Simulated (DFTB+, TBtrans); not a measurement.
# Butadienedithiol between two carbon chains: one junction, five ways to compute it

The conductance of butadienedithiol between two carbon chains at zero bias, for electrons of each energy, on one geometry, by PBE and DZP basis (SIESTA); PBE and SZ basis (SIESTA); DFTB with the mio parameters (DFTB+); GFN1-xTB (DFTB+); GFN2-xTB (DFTB+). SZ, SZP and DZP are atomic-orbital bases of growing size. The atoms stand where they were built, without relaxation. Both spins are treated alike.

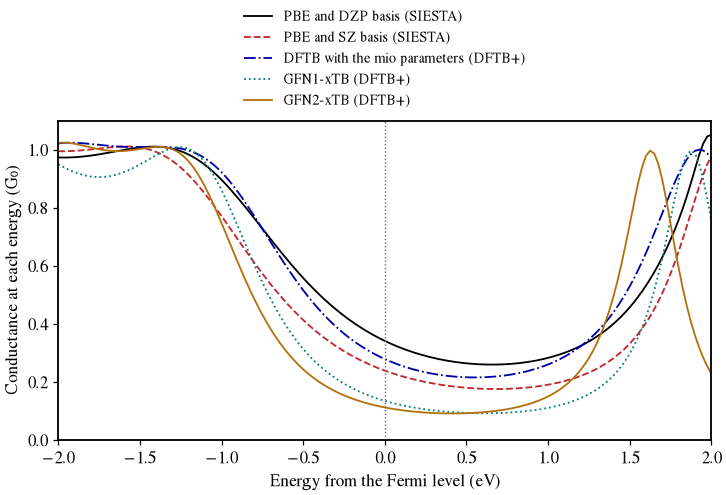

| run | conductance at the Fermi level (G₀ = 2e²/h) |
| --- | --- |
| PBE and DZP basis (SIESTA) | 0.341 |
| PBE and SZ basis (SIESTA) | 0.239 |
| DFTB with the mio parameters (DFTB+) | 0.279 |
| GFN1-xTB (DFTB+) | 0.135 |
| GFN2-xTB (DFTB+) | 0.112 |

At the Fermi level the largest conductance, 0.341 G₀ (PBE and DZP basis (SIESTA)), is 3.0 times the smallest, 0.112 G₀ (GFN2-xTB (DFTB+)). Over the whole window the curves differ from the first one by 0.10, 0.06, 0.16 and 0.24 (root mean square). The largest difference from the first one anywhere in the window is 0.82 G₀.

Wall times in the study that this comes from, which may hold more runs than are used here (H2C10S, 26 atoms, k-mesh 1×1×2, transverse mesh 1×1), all on 1 thread of Intel Xeon 6975P-C (Granite Rapids), shared host:

| program | run | level | basis | wall time |
| --- | --- | --- | --- | --- |
| TBtrans | transmission | PBE | DZP | 8.6 s |
| TBtrans | transmission | PBE | SZ | 1.2 s |
| DFTB+ | – | – | – | 3.2 s |
| DFTB+ | whole script | GFN1-xTB | – | 0.46 s |
| DFTB+ | whole script | GFN2-xTB | – | 0.44 s |

Each time is that of one step. Some steps read the files of earlier runs, which need not all be listed here.
